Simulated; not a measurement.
# States layer by layer in Mg/Cu(100)

The density of states of Mg/Cu(100), projected onto the atoms of each layer (PBE, 6 × 6 k-points in the plane). Symbols along the top name the layers, the dashed line is the Fermi level. The brightest or darkest 1 % of values share one colour.

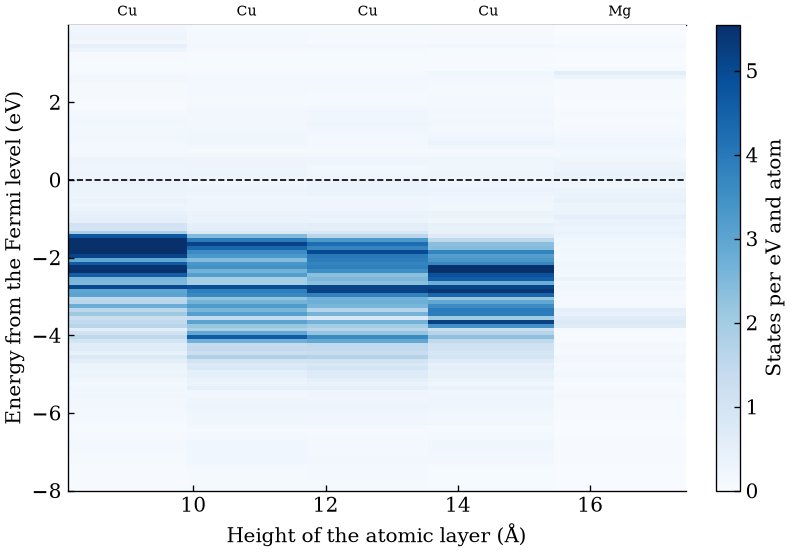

Within 1 eV of the Fermi level the Mg layer at 16.4 Å has the most states, 0.31 per eV and atom, and the Cu layers at 12.6 and 14.5 Å the fewest, 0.25. There is one Mg atom to 13.0 Å² of surface. Mg sits on the upper face alone, in hollows; whether it would rather sit elsewhere isn't told here. The lower face is bare.

Unless a measurement is named, the values are calculated.

Measured cost: 4.2 min on 4 threads of Arm Neoverse V1, shared host (relaxation of atoms and DOS, PBE, MgCu8, 18 atoms, k-mesh 6×6×1, cutoff 420 eV).
